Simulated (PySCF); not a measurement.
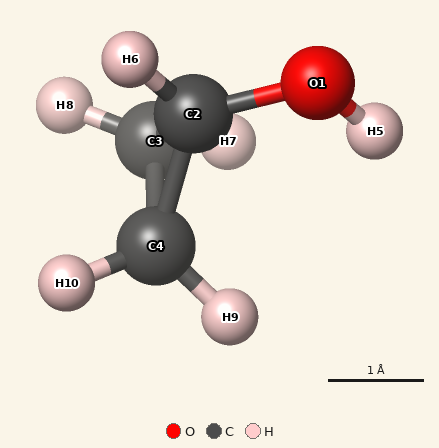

**Figure 1.** The structure as given in the input (ball-and-stick view, seen at a tilt; atoms are numbered from 1 in the order of the input).

# NMR shielding calculation, with input and output: C3H6O

C3H6O (cyclopropanol), SMILES OC1CC1, computed with GIAO PBE0/pcSseg-1 NMR shielding, non-relativistic, gas phase (PySCF 2.14.0).

The geometry comes from this level: GFN2-xTB. Figures and captions count atoms from 1; the log counts them from 0 in places.

Input:
```
{"job": {"kind": "nmr", "xc": "PBE0", "basis": "pcSseg-1"}, "charge": 0, "multiplicity": 1}
O      1.784471    -0.239511     0.065229
C      0.485052    -0.155231     0.549457
C     -0.498612     0.833726     0.003783
C     -0.686743    -0.641325    -0.247077
H      1.774495    -0.074248    -0.884290
H      0.500721    -0.338728     1.615588
H     -0.192702     1.449015    -0.829817
H     -1.165929     1.332863     0.688219
H     -0.507166    -1.006383    -1.248116
H     -1.484703    -1.155524     0.264497
```

The first line tells a small driver script what to run in PySCF; the rest is the geometry in Å.

Machine: 1 CPU thread, shared host.

Launched with:
```bash
OMP_NUM_THREADS=1 python <driver script> task.json out
```

What the program printed:
```
coarse grid: 8064 points
cycle   1  E = -192.7587715356  dE =  5.747e-01  |g| = 5.947e-01  |ddm| = 2.654e+00
cycle   2  E = -192.7210520775  dE =  3.772e-02  |g| = 7.711e-01  |ddm| = 9.343e-01
cycle   3  E = -192.8260717350  dE = -1.050e-01  |g| = 7.132e-02  |ddm| = 5.649e-01
cycle   4  E = -192.8269693214  dE = -8.976e-04  |g| = 2.819e-02  |ddm| = 6.692e-02
cycle   5  E = -192.8271520335  dE = -1.827e-04  |g| = 4.176e-03  |ddm| = 2.441e-02
cycle   6  E = -192.8271555797  dE = -3.546e-06  |g| = 8.702e-04  |ddm| = 4.372e-03
final grid: 77064 points
cycle   7  E = -192.8618135723  dE = -2.495e-05  |g| = 8.262e-03  |ddm| = 2.197e-02
cycle   8  E = -192.8618008168  dE =  1.276e-05  |g| = 1.162e-02  |ddm| = 1.337e-02
cycle   9  E = -192.8618278860  dE = -2.707e-05  |g| = 7.853e-04  |ddm| = 7.799e-03
cycle  10  E = -192.8618280044  dE = -1.184e-07  |g| = 1.587e-04  |ddm| = 6.791e-04
cycle  11  E = -192.8618280095  dE = -5.113e-09  |g| = 2.145e-05  |ddm| = 1.530e-04
cycle  12  E = -192.8618280096  dE = -7.526e-11  |g| = 8.939e-06  |ddm| = 2.388e-05
```

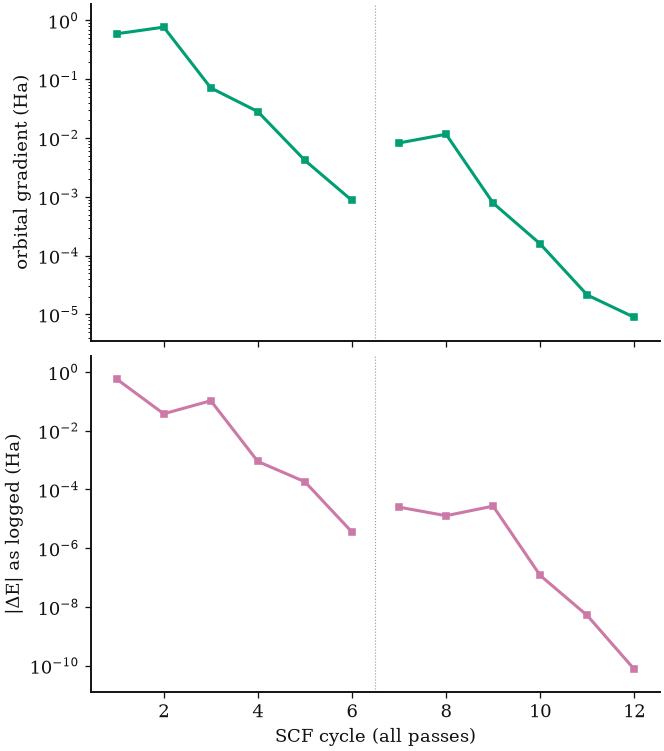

**Figure 2.** Convergence of the self-consistent field: orbital gradient and size of the energy change against the SCF cycle. The dotted line marks the change from a coarse to the final integration grid. The first 6 cycles use a coarse grid, the final grid takes over at cycle 7, and the field converges after 12 cycles in all.

```
converged SCF energy = -192.8618280096

GIAO shielding tensors (ppm)
atom      isotropic    diamagn.    paramagn.     s11        s22        s33       span
  0 O      291.421     387.632     -96.211    221.662    269.591    383.010    161.348
  1 C      136.038     245.050    -109.012     87.138    115.782    205.196    118.058
  2 C      178.789     252.098     -73.310    146.236    172.418    217.712     71.477
  3 C      178.813     252.089     -73.275    146.216    172.473    217.750     71.535
  4 H       32.628      32.509       0.119     23.338     30.924     43.623     20.285
  5 H       28.342      29.755      -1.413     22.653     27.234     35.140     12.486
  6 H       31.575      31.251       0.324     26.311     29.119     39.294     12.983
  7 H       31.225      30.606       0.619     25.568     27.108     41.000     15.431
  8 H       31.565      31.237       0.328     26.301     29.108     39.286     12.985
  9 H       31.228      30.605       0.624     25.568     27.111     41.005     15.437
```

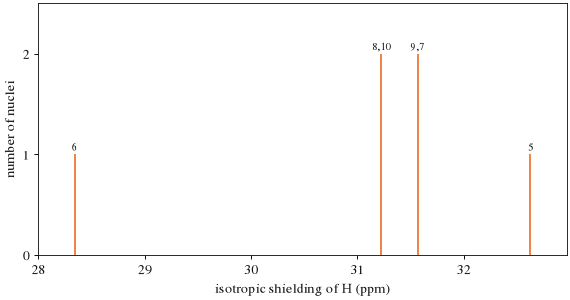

**Figure 3.** Isotropic shieldings of the hydrogen nuclei in this fixed geometry, labelled by atom number; shielding grows to the right, so chemical shift grows to the left. The least shielded is H6 (28.3 ppm), the most shielded H5 (32.6 ppm).

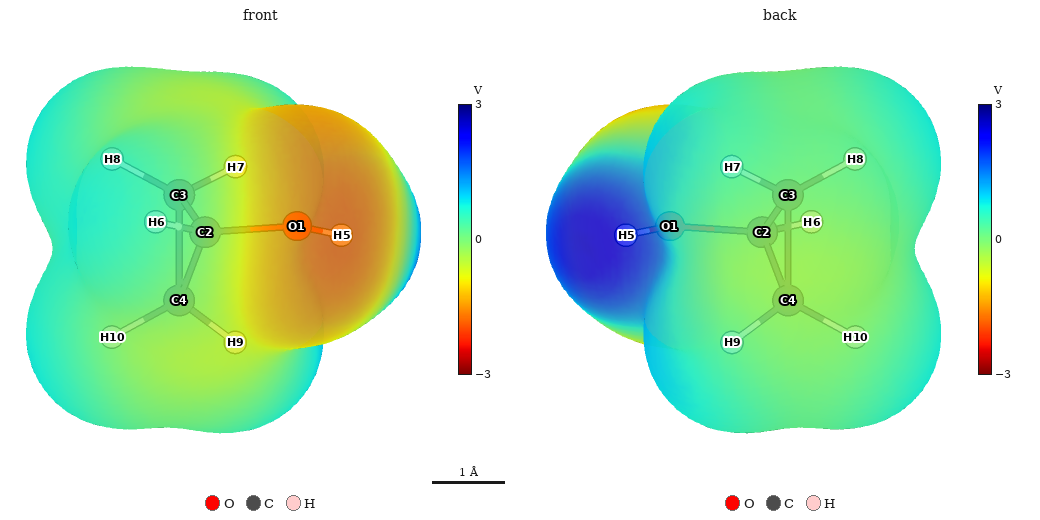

**Figure 4.** The electrostatic potential painted on the density surface at 0.002 e/bohr³, seen at a tilt and from behind; red is negative and blue positive.

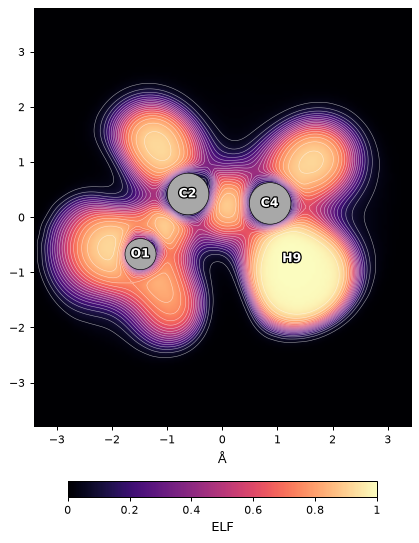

**Figure 5.** Electron localisation function on the plane of atoms O1, C2 and C4. Grey discs, where drawn, cover atomic cores. Atoms in the plane: O, C and H. C–H (1.08 Å): the ELF climbs to about 1 towards the hydrogen, as it does in any bond to H (a covalent bond by its length).

Key numbers:

```json
{"quantity": "outcome", "value": "converged"}
{"quantity": "total energy", "value": "−192.861828 hartree"}
{"quantity": "HOMO", "value": "−7.02 eV"}
{"quantity": "LUMO", "value": "1.40 eV"}
{"quantity": "dipole moment", "value": "1.53 D"}
{"quantity": "isotropic shielding, O", "value": "291.4 ppm"}
{"quantity": "isotropic shielding, C", "value": "136.0 to 178.8 ppm"}
{"quantity": "isotropic shielding, H", "value": "28.3 to 32.6 ppm"}
{"quantity": "wall time", "value": "12 s"}
{"quantity": "peak memory", "value": "0.46 GiB"}
```

Hardware: one thread of Arm Neoverse N1. The machine was shared with other jobs.
